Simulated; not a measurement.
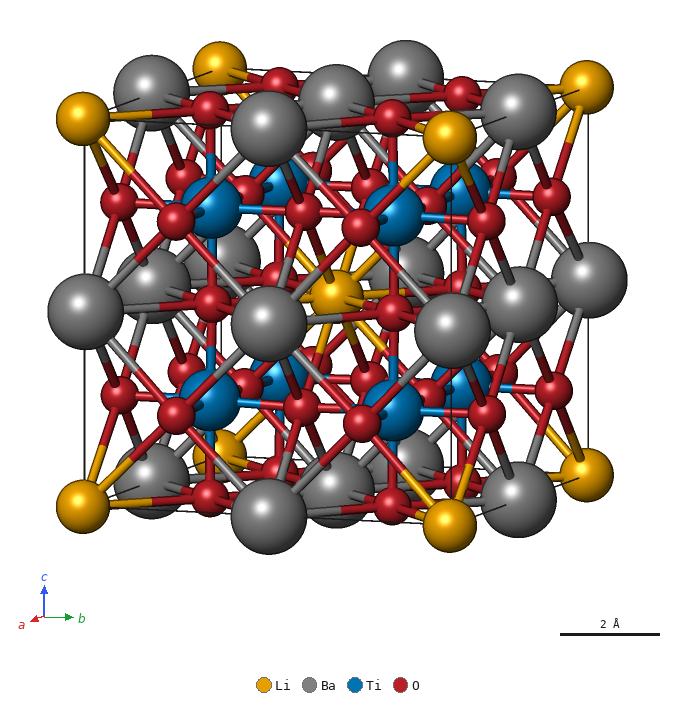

**Figure 1.** The structure as given in the input (ball-and-stick view of the cell of the calculation, seen slightly off an axis). An atom can appear more than once, as a periodic image.

# Li2Ba6Ti8O24: geometry relaxation (part 1 of 2)

- system: Li2Ba6Ti8O24 (defect cell, 40 atoms in the cell)
- method: DFT, PBEsol, PAW, plane waves

**Output**
```
Pseudopotentials: kind: paw
Functional definition: PBEsol
  exchange = pbesol_x
  correlation = pbesol_c
Crystal: 40 atoms, lattice volume = 500.646 Å³
Basis set: ecut = 420 eV, 9795 PW (Γ), exchange–correlation on 108×108×108 points (8 copies of the dense FFT grid, shifted against one another)
Bands: 193, of which v1, the nominal top of the filled ones, is band 153 counted from 1 (152 counted from 0)
Symmetry: 1 space group operations
k-points: 1
Non-local potential: Li, projectors of the file, l = 0: 3, l = 1: 2, l = 2: 1
Non-local potential: Ba, projectors of the file, l = 0: 3, l = 1: 2, l = 2: 2, l = 3: 2
Non-local potential: Ti, projectors of the file, l = 0: 3, l = 1: 2, l = 2: 3, l = 3: 1
Non-local potential: O, projectors of the file, l = 0: 2, l = 1: 2, l = 2: 1
PAW form: soft (Blöchl's): semilocal exchange-correlation on the pseudo side does not see the compensation charge
PAW frozen core: Ba, regenerated for the run's functional, and the local potential with it (the file was generated under x = pbe(κ = 0.804, μ = 0.2195149727645171), c = pbe(β = 0.06672455060314922))
PAW frozen core: Ti, regenerated for the run's functional, and the local potential with it (the file was generated under x = pbe(κ = 0.804, μ = 0.2195149727645171), c = pbe(β = 0.06672455060314922))
PAW frozen core: O, regenerated for the run's functional, and the local potential with it (the file was generated under x = pbe(κ = 0.804, μ = 0.2195149727645171), c = pbe(β = 0.06672455060314922))
PAW one-centre angular grid: Li, 110 points (default); XC on 64 Gauss nodes
PAW one-centre angular grid: Ba, 194 points (default); XC on 64 Gauss nodes
PAW one-centre angular grid: Ti, 590 points (default); XC on 64 Gauss nodes
PAW one-centre angular grid: O, 110 points (default); XC on 64 Gauss nodes
Initial density: superposition of atomic densities (neutral atoms: chi_scale 0, normalization atom), corrected by the library's trained network
Initial wavefunctions: pseudopotential atomic-orbital guess
Functional: x = pbesol(κ = 0.804, μ = 0.12345679012345678), c = pbesol(β = 0.046)
SCF iter   1: F=—  HF=-68890.325101 eV  |F-HF|=—  |Δ(HF+E_count)|=         —  Δρ=2.40e-2  dr2=2.94e0  ethr=1.77e-3  ⟨swp⟩=6.0  Hψ=790  notcnv=0  defer=3
preconditioner: auto → LDOS  [insulator: Δε(μ)=0.023 eV  Ē_g=11.295 eV  σ=0.010 eV  W_gap=0.51  n_scr=146 (ndim 8)  ℏωp=25.6 eV  f_vac=0.026  D(μ)=86.24/eV (n_scr^D=1418)  ε∞_Penn≈6.1  β→1.0]
SCF iter   2: F=—  HF=-68890.886785 eV  |F-HF|=—  |Δ(HF+E_count)|=   5.62e-1  Δρ=3.10e-2  dr2=5.46e0  ethr=9.59e-4  ⟨swp⟩=3.0  Hψ=378  notcnv=0  defer=33
SCF iter   3: F=—  HF=-68890.055527 eV  |F-HF|=—  |Δ(HF+E_count)|=   8.31e-1  Δρ=1.55e-2  dr2=1.31e0  ethr=9.59e-4  ⟨swp⟩=3.0  Hψ=242  notcnv=0  defer=33
SCF iter   4: F=—  HF=-68889.856045 eV  |F-HF|=—  |Δ(HF+E_count)|=   1.99e-1  Δρ=8.82e-3  dr2=4.50e-1  ethr=4.27e-4  ⟨swp⟩=3.0  Hψ=316  notcnv=0  defer=33
SCF iter   5: F=—  HF=-68889.834669 eV  |F-HF|=—  |Δ(HF+E_count)|=   2.14e-2  Δρ=2.89e-3  dr2=5.93e-2  ethr=1.47e-4  ⟨swp⟩=2.0  Hψ=228  notcnv=0  defer=33
SCF iter   6: F=—  HF=-68889.836900 eV  |F-HF|=—  |Δ(HF+E_count)|=   2.23e-3  Δρ=2.22e-3  dr2=4.33e-2  ethr=1.94e-5  ⟨swp⟩=3.0  Hψ=326  notcnv=0  defer=33
SCF iter   7: F=—  HF=-68889.835230 eV  |F-HF|=—  |Δ(HF+E_count)|=   1.67e-3  Δρ=1.53e-3  dr2=1.88e-2  ethr=1.41e-5  ⟨swp⟩=2.0  Hψ=237  notcnv=0  defer=33
SCF iter   8: F=—  HF=-68889.831421 eV  |F-HF|=—  |Δ(HF+E_count)|=   3.81e-3  Δρ=1.18e-3  dr2=1.14e-2  ethr=6.15e-6  ⟨swp⟩=2.0  Hψ=263  notcnv=0  defer=33
SCF iter   9: F=—  HF=-68889.830840 eV  |F-HF|=—  |Δ(HF+E_count)|=   5.81e-4  Δρ=8.90e-4  dr2=6.32e-3  ethr=3.72e-6  ⟨swp⟩=2.0  Hψ=234  notcnv=0  defer=33
SCF iter  10: F=—  HF=-68889.830428 eV  |F-HF|=—  |Δ(HF+E_count)|=   4.12e-4  Δρ=7.11e-4  dr2=3.63e-3  ethr=2.07e-6  ⟨swp⟩=2.0  Hψ=236  notcnv=0  defer=33
SCF iter  11: F=—  HF=-68889.830223 eV  |F-HF|=—  |Δ(HF+E_count)|=   2.05e-4  Δρ=5.07e-4  dr2=2.13e-3  ethr=1.19e-6  ⟨swp⟩=2.0  Hψ=316  notcnv=0  defer=33
SCF iter  12: F=—  HF=-68889.830175 eV  |F-HF|=—  |Δ(HF+E_count)|=   4.81e-5  Δρ=4.04e-4  dr2=1.52e-3  ethr=6.95e-7  ⟨swp⟩=2.0  Hψ=319  notcnv=0  defer=33
SCF iter  13: F=—  HF=-68889.830115 eV  |F-HF|=—  |Δ(HF+E_count)|=   5.96e-5  Δρ=3.32e-4  dr2=9.71e-4  ethr=4.96e-7  ⟨swp⟩=2.0  Hψ=230  notcnv=0  defer=33
SCF iter  14: F=—  HF=-68889.830083 eV  |F-HF|=—  |Δ(HF+E_count)|=   3.19e-5  Δρ=2.42e-4  dr2=5.52e-4  ethr=3.17e-7  ⟨swp⟩=1.0  Hψ=193  notcnv=0  defer=33
SCF iter  15: F=—  HF=-68889.830052 eV  |F-HF|=—  |Δ(HF+E_count)|=   3.10e-5  Δρ=1.77e-4  dr2=2.33e-4  ethr=1.80e-7  ⟨swp⟩=2.0  Hψ=161  notcnv=0  defer=33
SCF iter  16: F=—  HF=-68889.830066 eV  |F-HF|=—  |Δ(HF+E_count)|=   1.40e-5  Δρ=1.59e-4  dr2=1.89e-4  ethr=7.61e-8  ⟨swp⟩=2.0  Hψ=224  notcnv=0  defer=33
SCF iter  17: F=—  HF=-68889.830053 eV  |F-HF|=—  |Δ(HF+E_count)|=   1.34e-5  Δρ=8.82e-5  dr2=6.24e-5  ethr=6.18e-8  ⟨swp⟩=2.0  Hψ=211  notcnv=0  defer=33
SCF iter  18: F=—  HF=-68889.830051 eV  |F-HF|=—  |Δ(HF+E_count)|=   1.45e-6  Δρ=7.18e-5  dr2=4.24e-5  ethr=2.04e-8  ⟨swp⟩=2.0  Hψ=163  notcnv=0  defer=33
SCF iter  19: F=—  HF=-68889.830051 eV  |F-HF|=—  |Δ(HF+E_count)|=   4.06e-7  Δρ=6.39e-5  dr2=3.37e-5  ethr=1.39e-8  ⟨swp⟩=1.0  Hψ=160  notcnv=0  defer=33
SCF iter  20: F=—  HF=-68889.830050 eV  |F-HF|=—  |Δ(HF+E_count)|=   1.03e-6  Δρ=5.44e-5  dr2=2.34e-5  ethr=1.10e-8  ⟨swp⟩=1.0  Hψ=160  notcnv=0  defer=33
relax step   1: F+E_penalty+E_count = -68889.83003505 eV  Δ(F+E_penalty+E_count) = +0.000e0 eV  max|allowed force component| = 5.637e-1 eV/Å  Δτ_max = 0.0000 Å  (21 SCF iters, dr2 threshold 2.25e-5 eV, accepted)
Initial density: handed on by an earlier stage of this run
Initial wavefunctions: those handed on with the density
preconditioner: auto → LDOS  [insulator: Δε(μ)=0.066 eV  Ē_g=11.451 eV  σ=0.010 eV  W_gap=0.93  n_scr=146 (ndim 8)  ℏωp=25.6 eV  f_vac=0.028  D(μ)=13.52/eV (n_scr^D=80)  ε∞_Penn≈6.0  β→1.0]
relax step   2: F+E_penalty+E_count = -68889.74857509 eV  Δ(F+E_penalty+E_count) = +8.146e-2 eV  max|allowed force component| = 1.007e0 eV/Å  Δτ_max = 0.1999 Å  (23 SCF iters, dr2 threshold 1.99e-5 eV, rejected (line search))
preconditioner: auto → LDOS  [insulator: Δε(μ)=0.044 eV  Ē_g=11.446 eV  σ=0.010 eV  W_gap=0.80  n_scr=146 (ndim 8)  ℏωp=25.6 eV  f_vac=0.027  D(μ)=37.67/eV (n_scr^D=436)  ε∞_Penn≈6.0  β→1.0]
relax step   3: F+E_penalty+E_count = -68890.00842751 eV  Δ(F+E_penalty+E_count) = -1.784e-1 eV  max|allowed force component| = 2.198e-1 eV/Å  Δτ_max = 0.0740 Å  (32 SCF iters, accepted)
preconditioner: auto → LDOS  [metal: Δε(μ)=0.017 eV  Ē_g=11.442 eV  σ=0.010 eV  W_gap=0.39  n_scr=146 (ndim 8)  ℏωp=25.6 eV  f_vac=0.027  D(μ)=101.38/eV (n_scr^D=1862)  β→1.0]
relax step   4: F+E_penalty+E_count = -68890.03504880 eV  Δ(F+E_penalty+E_count) = -2.662e-2 eV  max|allowed force component| = 1.693e-1 eV/Å  Δτ_max = 0.0866 Å  (19 SCF iters, dr2 threshold 3.02e-6 eV, accepted)
preconditioner: auto → LDOS  [insulator: Δε(μ)=0.027 eV  Ē_g=11.444 eV  σ=0.010 eV  W_gap=0.59  n_scr=146 (ndim 8)  ℏωp=25.6 eV  f_vac=0.027  D(μ)=72.16/eV (n_scr^D=1140)  ε∞_Penn≈6.0  β→1.0]
relax step   5: F+E_penalty+E_count = -68890.07799112 eV  Δ(F+E_penalty+E_count) = -4.294e-2 eV  max|allowed force component| = 1.726e-1 eV/Å  Δτ_max = 0.1487 Å  (22 SCF iters, dr2 threshold 4.36e-6 eV, accepted)
preconditioner: auto → LDOS  [insulator: Δε(μ)=0.029 eV  Ē_g=11.447 eV  σ=0.010 eV  W_gap=0.62  n_scr=146 (ndim 8)  ℏωp=25.6 eV  f_vac=0.029  D(μ)=66.74/eV (n_scr^D=1020)  ε∞_Penn≈6.0  β→1.0]
relax step   6: F+E_penalty+E_count = -68890.14879196 eV  Δ(F+E_penalty+E_count) = -7.080e-2 eV  max|allowed force component| = 2.337e-1 eV/Å  Δτ_max = 0.1974 Å  (21 SCF iters, dr2 threshold 1.77e-5 eV, accepted)
preconditioner: auto → LDOS  [metal: Δε(μ)=0.022 eV  Ē_g=11.451 eV  σ=0.010 eV  W_gap=0.50  n_scr=146 (ndim 8)  ℏωp=25.6 eV  f_vac=0.033  D(μ)=80.51/eV (n_scr^D=1356)  β→1.0]
relax step   7: F+E_penalty+E_count = -68890.23780886 eV  Δ(F+E_penalty+E_count) = -8.902e-2 eV  max|allowed force component| = 3.381e-1 eV/Å  Δτ_max = 0.1959 Å  (17 SCF iters, dr2 threshold 5.46e-5 eV, accepted)
preconditioner: auto → LDOS  [insulator: Δε(μ)=0.025 eV  Ē_g=11.453 eV  σ=0.010 eV  W_gap=0.55  n_scr=146 (ndim 8)  ℏωp=25.6 eV  f_vac=0.036  D(μ)=79.10/eV (n_scr^D=1308)  ε∞_Penn≈6.0  β→1.0]
relax step   8: F+E_penalty+E_count = -68890.33078950 eV  Δ(F+E_penalty+E_count) = -9.298e-2 eV  max|allowed force component| = 2.565e-1 eV/Å  Δτ_max = 0.1951 Å  (15 SCF iters, dr2 threshold 1.00e-4 eV, accepted)
preconditioner: auto → LDOS  [insulator: Δε(μ)=0.027 eV  Ē_g=11.455 eV  σ=0.010 eV  W_gap=0.59  n_scr=146 (ndim 8)  ℏωp=25.6 eV  f_vac=0.039  D(μ)=69.57/eV (n_scr^D=1044)  ε∞_Penn≈6.0  β→1.0]
relax step   9: F+E_penalty+E_count = -68890.39353773 eV  Δ(F+E_penalty+E_count) = -6.275e-2 eV  max|allowed force component| = 2.142e-1 eV/Å  Δτ_max = 0.2000 Å  (15 SCF iters, dr2 threshold 3.79e-5 eV, accepted)
preconditioner: auto → LDOS  [metal: Δε(μ)=0.020 eV  Ē_g=11.462 eV  σ=0.010 eV  W_gap=0.45  n_scr=146 (ndim 8)  ℏωp=25.6 eV  f_vac=0.040  D(μ)=88.23/eV (n_scr^D=1502)  β→1.0]
relax step  10: F+E_penalty+E_count = -68890.43389321 eV  Δ(F+E_penalty+E_count) = -4.036e-2 eV  max|allowed force component| = 1.357e-1 eV/Å  Δτ_max = 0.0796 Å  (15 SCF iters, dr2 threshold 2.64e-5 eV, accepted)
preconditioner: auto → LDOS  [insulator: Δε(μ)=0.061 eV  Ē_g=11.554 eV  σ=0.010 eV  W_gap=0.91  n_scr=146 (ndim 8)  ℏωp=25.6 eV  f_vac=0.042  D(μ)=16.98/eV (n_scr^D=122)  ε∞_Penn≈5.9  β→1.0]
relax step  11: F+E_penalty+E_count = -68890.44491376 eV  Δ(F+E_penalty+E_count) = -1.102e-2 eV  max|allowed force component| = 4.199e-1 eV/Å  Δτ_max = 0.1928 Å  (20 SCF iters, dr2 threshold 7.39e-6 eV, accepted)
preconditioner: auto → LDOS  [insulator: Δε(μ)=0.083 eV  Ē_g=11.603 eV  σ=0.010 eV  W_gap=0.97  n_scr=146 (ndim 8)  ℏωp=25.6 eV  f_vac=0.042  D(μ)=6.95/eV (n_scr^D=32)  ε∞_Penn≈5.9  β→1.0]
relax step  12: F+E_penalty+E_count = -68890.52380901 eV  Δ(F+E_penalty+E_count) = -7.890e-2 eV  max|allowed force component| = 1.254e-1 eV/Å  Δτ_max = 0.1806 Å  (17 SCF iters, dr2 threshold 7.07e-5 eV, accepted)
preconditioner: auto → LDOS  [metal: Δε(μ)=0.013 eV  Ē_g=11.593 eV  σ=0.010 eV  W_gap=0.31  n_scr=146 (ndim 8)  ℏωp=25.6 eV  f_vac=0.041  D(μ)=107.82/eV (n_scr^D=2102)  β→1.0]
relax step  13: F+E_penalty+E_count = -68890.53272709 eV  Δ(F+E_penalty+E_count) = -8.918e-3 eV  max|allowed force component| = 8.370e-2 eV/Å  Δτ_max = 0.0668 Å  (20 SCF iters, dr2 threshold 1.40e-6 eV, accepted)
preconditioner: auto → LDOS  [metal: Δε(μ)=0.006 eV  Ē_g=11.600 eV  σ=0.010 eV  W_gap=0.15  n_scr=146 (ndim 8)  ℏωp=25.6 eV  f_vac=0.040  D(μ)=110.90/eV (n_scr^D=2108)  β→1.0]
relax step  14: F+E_penalty+E_count = -68890.53900756 eV  Δ(F+E_penalty+E_count) = -6.280e-3 eV  max|allowed force component| = 7.537e-2 eV/Å  Δτ_max = 0.0943 Å  (24 SCF iters, accepted)
preconditioner: auto → LDOS  [metal: Δε(μ)=0.006 eV  Ē_g=11.621 eV  σ=0.010 eV  W_gap=0.14  n_scr=146 (ndim 8)  ℏωp=25.6 eV  f_vac=0.040  D(μ)=105.74/eV (n_scr^D=2006)  β→1.0]
relax step  15: F+E_penalty+E_count = -68890.52132155 eV  Δ(F+E_penalty+E_count) = +1.769e-2 eV  max|allowed force component| = 4.082e-1 eV/Å  Δτ_max = 0.0589 Å  (20 SCF iters, dr2 threshold 2.53e-6 eV, rejected (line search))
preconditioner: auto → LDOS  [metal: Δε(μ)=0.009 eV  Ē_g=11.620 eV  σ=0.010 eV  W_gap=0.23  n_scr=146 (ndim 8)  ℏωp=25.6 eV  f_vac=0.041  D(μ)=109.48/eV (n_scr^D=2102)  β→1.0]
relax step  16: F+E_penalty+E_count = -68890.54328393 eV  Δ(F+E_penalty+E_count) = -4.276e-3 eV  max|allowed force component| = 3.813e-2 eV/Å  Δτ_max = 0.0294 Å  (26 SCF iters, accepted)
preconditioner: auto → LDOS  [metal: Δε(μ)=0.017 eV  Ē_g=11.604 eV  σ=0.010 eV  W_gap=0.39  n_scr=146 (ndim 8)  ℏωp=25.6 eV  f_vac=0.041  D(μ)=97.32/eV (n_scr^D=1790)  β→1.0]
relax step  17: F+E_penalty+E_count = -68890.54320026 eV  Δ(F+E_penalty+E_count) = +8.366e-5 eV  max|allowed force component| = 3.053e-2 eV/Å  Δτ_max = 0.0273 Å  (21 SCF iters, rejected (line search))
preconditioner: auto → LDOS  [insulator: Δε(μ)=2.827 eV  Ē_g=11.663 eV  σ=0.010 eV  W_gap=0.50  n_scr=146 (ndim 8)  ℏωp=25.6 eV  f_vac=0.041  D(μ)=123.04/eV (n_scr^D=2516)  ε∞_Penn≈5.8  β→1.0]
relax step  18: F+E_penalty+E_count = -68890.54378995 eV  Δ(F+E_penalty+E_count) = -5.060e-4 eV  max|allowed force component| = 3.020e-2 eV/Å  Δτ_max = 0.0130 Å  (21 SCF iters, accepted)
preconditioner: auto → LDOS  [metal: Δε(μ)=0.016 eV  Ē_g=11.607 eV  σ=0.010 eV  W_gap=0.37  n_scr=146 (ndim 8)  ℏωp=25.6 eV  f_vac=0.041  D(μ)=100.70/eV (n_scr^D=1862)  β→1.0]
SCF iter   3: F=—  HF=-68890.543706 eV  |F-HF|=—  |Δ(HF+E_count)|=   1.18e-3  Δρ=7.35e-4  dr2=1.59e-3  ethr=2.47e-5  ⟨swp⟩=2.0  Hψ=166  notcnv=0  defer=33
SCF iter   4: F=—  HF=-68890.544835 eV  |F-HF|=—  |Δ(HF+E_count)|=   1.13e-3  Δρ=7.14e-4  dr2=4.77e-3  ethr=5.20e-7  ⟨swp⟩=2.0  Hψ=286  notcnv=0  defer=33
SCF iter   5: F=—  HF=-68890.545961 eV  |F-HF|=—  |Δ(HF+E_count)|=   1.13e-3  Δρ=3.75e-4  dr2=1.33e-3  ethr=5.20e-7  ⟨swp⟩=2.0  Hψ=233  notcnv=0  defer=33
SCF iter   6: F=—  HF=-68890.542273 eV  |F-HF|=—  |Δ(HF+E_count)|=   3.69e-3  Δρ=2.55e-4  dr2=4.96e-4  ethr=4.33e-7  ⟨swp⟩=2.0  Hψ=237  notcnv=0  defer=33
SCF iter   7: F=—  HF=-68890.543420 eV  |F-HF|=—  |Δ(HF+E_count)|=   1.15e-3  Δρ=1.64e-4  dr2=1.92e-4  ethr=1.62e-7  ⟨swp⟩=2.0  Hψ=168  notcnv=0  defer=33
SCF iter   8: F=—  HF=-68890.542279 eV  |F-HF|=—  |Δ(HF+E_count)|=   1.14e-3  Δρ=1.39e-4  dr2=1.53e-4  ethr=6.28e-8  ⟨swp⟩=1.0  Hψ=160  notcnv=0  defer=33
SCF iter   9: F=—  HF=-68890.542250 eV  |F-HF|=—  |Δ(HF+E_count)|=   2.87e-5  Δρ=1.14e-4  dr2=1.03e-4  ethr=5.01e-8  ⟨swp⟩=1.0  Hψ=160  notcnv=0  defer=33
SCF iter  10: F=—  HF=-68890.542241 eV  |F-HF|=—  |Δ(HF+E_count)|=   8.41e-6  Δρ=7.13e-5  dr2=3.92e-5  ethr=3.36e-8  ⟨swp⟩=2.0  Hψ=171  notcnv=0  defer=33
SCF iter  11: F=—  HF=-68890.543665 eV  |F-HF|=—  |Δ(HF+E_count)|=   1.42e-3  Δρ=4.68e-5  dr2=1.68e-5  ethr=1.28e-8  ⟨swp⟩=2.0  Hψ=309  notcnv=0  defer=33
SCF iter  12: F=—  HF=-68890.543665 eV  |F-HF|=—  |Δ(HF+E_count)|=   1.45e-7  Δρ=3.06e-5  dr2=8.59e-6  ethr=5.49e-9  ⟨swp⟩=1.0  Hψ=193  notcnv=0  defer=33
SCF iter  13: F=—  HF=-68890.543665 eV  |F-HF|=—  |Δ(HF+E_count)|=   7.31e-9  Δρ=2.63e-5  dr2=5.89e-6  ethr=2.81e-9  ⟨swp⟩=2.0  Hψ=163  notcnv=0  defer=33
SCF iter  14: F=—  HF=-68890.543665 eV  |F-HF|=—  |Δ(HF+E_count)|=   2.40e-7  Δρ=1.89e-5  dr2=3.39e-6  ethr=1.93e-9  ⟨swp⟩=2.0  Hψ=168  notcnv=0  defer=33
SCF iter  15: F=—  HF=-68890.543665 eV  |F-HF|=—  |Δ(HF+E_count)|=   1.10e-7  Δρ=1.17e-5  dr2=9.84e-7  ethr=1.11e-9  ⟨swp⟩=1.0  Hψ=160  notcnv=0  defer=33
SCF iter  16: F=—  HF=-68890.543665 eV  |F-HF|=—  |Δ(HF+E_count)|=   8.38e-9  Δρ=8.35e-6  dr2=5.10e-7  ethr=3.22e-10  ⟨swp⟩=2.0  Hψ=209  notcnv=0  defer=33
SCF iter  17: F=—  HF=-68890.543665 eV  |F-HF|=—  |Δ(HF+E_count)|=   9.42e-9  Δρ=6.30e-6  dr2=2.75e-7  ethr=1.67e-10  ⟨swp⟩=2.0  Hψ=177  notcnv=0  defer=33
SCF iter  18: F=—  HF=-68890.543665 eV  |F-HF|=—  |Δ(HF+E_count)|=   7.25e-9  Δρ=4.86e-6  dr2=1.84e-7  ethr=9.00e-11  ⟨swp⟩=2.0  Hψ=163  notcnv=0  defer=33
SCF iter  19: F=—  HF=-68890.543665 eV  |F-HF|=—  |Δ(HF+E_count)|=   4.54e-9  Δρ=3.93e-6  dr2=1.26e-7  ethr=6.02e-11  ⟨swp⟩=1.0  Hψ=160  notcnv=0  defer=33
SCF iter  20: F=-68890.543664 eV  HF=-68890.543665 eV  |F-HF|=7.22e-8  |Δ(HF+E_count)|=   5.30e-9  Δρ=3.34e-6  dr2=8.10e-8  ethr=3.27e-11  ⟨swp⟩=11.0  Hψ=741  notcnv=0
SCF 19 converged in 20 iterations: F = -68890.543664 eV  dr2 = 8.10e-8
  greatest PAW one-centre occupation: 1.000 electrons in one spin orbital (limit 2), on the Li atom at site 1 (counted from 0), in its partial waves of l = 0
relax step  19: F+E_penalty+E_count = -68890.54366450 eV  Δ(F+E_penalty+E_count) = +1.255e-4 eV  max|allowed force component| = 2.504e-2 eV/Å  Δτ_max = 0.0190 Å  (20 SCF iters, accepted)
```

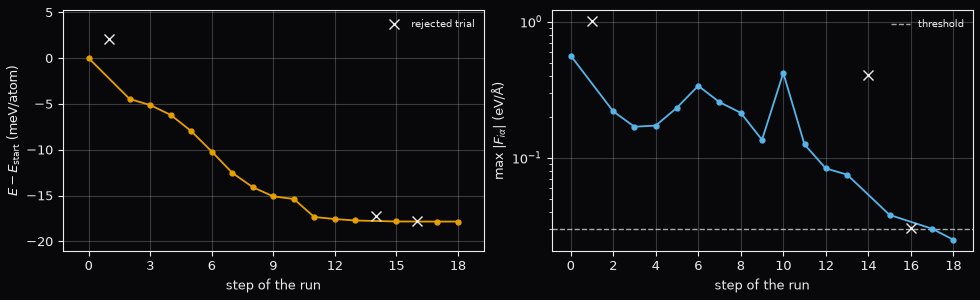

**Figure 2.** Progress of the relaxation, step by step (the first geometry is step 0 here and step 1 in the log).

Time and hardware: a run of the PBEsol relaxation behind this (40 atoms in its input) took 3.3 min (wall time) on one NVIDIA H100 GPU, with 2 threads of AMD EPYC 7R13. The command was `dft run in.yaml --threads 2 --pin off --max-ram 30400MiB --runs-dir r --events-out ev --progress --plain --backend cuda --devices 0, --max-vram 18GiB`. The host was shared, so the time is rough. The program was a development build.
